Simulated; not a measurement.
Consider PdAuCl₃.

Input

```
crystal:
  lattice:
    - [4.9029426247, 0.0, 0.0]
    - [0.0, 4.9029426247, 0.0]
    - [0.0, 0.0, 4.9029426247]
  atoms:
    - { symbol: Pd, position: [0.0, 0.0, 0.0] }
    - { symbol: Au, position: [0.5, 0.5, 0.5] }
    - { symbol: Cl, position: [0.0, 0.5, 0.5] }
    - { symbol: Cl, position: [0.5, 0.0, 0.5] }
    - { symbol: Cl, position: [0.5, 0.5, 0.0] }
kpoints:
  mp_grid: { grid: [6, 6, 6] }
  band_path:
    path: [[0.0, 0.0, 0.0], [0.0, 0.5, 0.0], [0.5, 0.5, 0.0], [0.5, 0.5, 0.5]]
    npoints: 1
hamiltonian:
  xc: r2scan
  dispersion: rvv10
scf:
  occupations: { method: fermi_dirac, width: 0.03 }
  n_extra_bands: 5
output:
  forces: true
  stress: true
  eigenvalues: true
  write_density: true
  write_potential: true
  elf: true
  volumetric_format: npy
```

Launched as:

```sh
dft run input.yaml --threads 2 --pin off --max-ram 2211MiB --backend cpu --events-out ev --progress --plain --runs-dir out
```

Below, planes, directions and counts refer to the conventional cell (a = 4.90 Å, b = 4.90 Å, c = 4.90 Å, α = 90.00°, β = 90.00°, γ = 90.00°).

Space group Pm-3m; a cell that goes back to a database of computed crystals (as listed there, or changed since), not necessarily the ambient phase; started from the KZnF3-221 prototype, which need not be the ambient phase.

All numbers below come from an electronic-structure code, DFT, r2SCAN+rVV10, plane waves, PAW.

What will maps of the valence pseudo-density and electron localisation function show?

Answer. Au–Cl (2.45 Å): ρ at the midpoint is about 0.52 e/Å³; the ELF peaks at about 0.80 in the valence shell of Cl, 0.7 Å from its nucleus, and drops to about 0.25 between the two atoms.
Pd–Cl (3.47 Å): ρ at the midpoint is about 0.06 e/Å³; the ELF is about 0.05 at the midpoint; no localised pair shows between them.

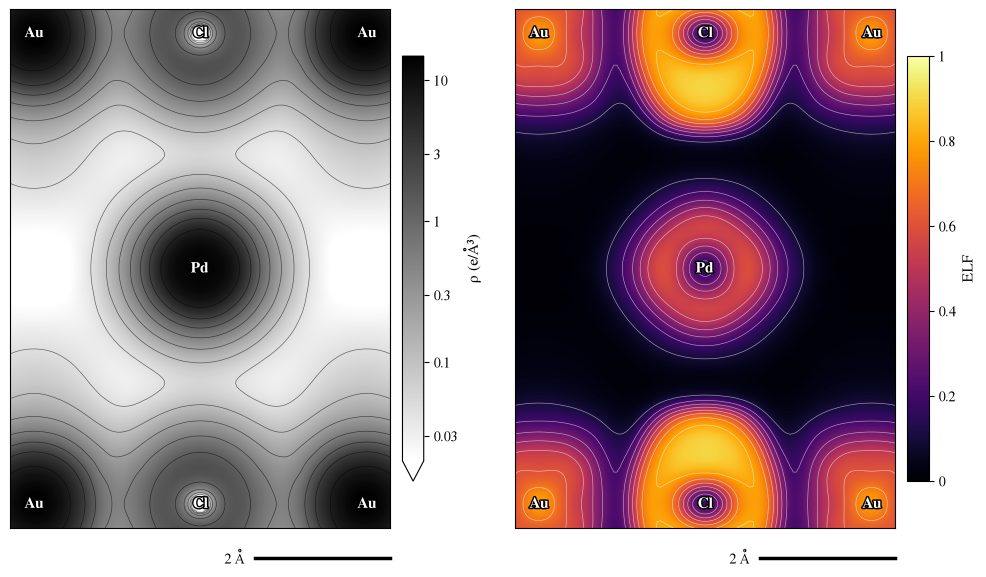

Computed valence pseudo-density and electron localisation function on the (101) plane of the conventional cell, in this order. 

In a PAW calculation such maps are meaningful between the atoms, not at the nuclei.

The r2SCAN+rVV10 single point behind this (5 atoms in its input) took 17 s on 2 threads of Intel Xeon Platinum 8259CL (Skylake/Cascade Lake), with a peak memory of 0.79 GiB. The host was shared with other jobs. The program was a development build.
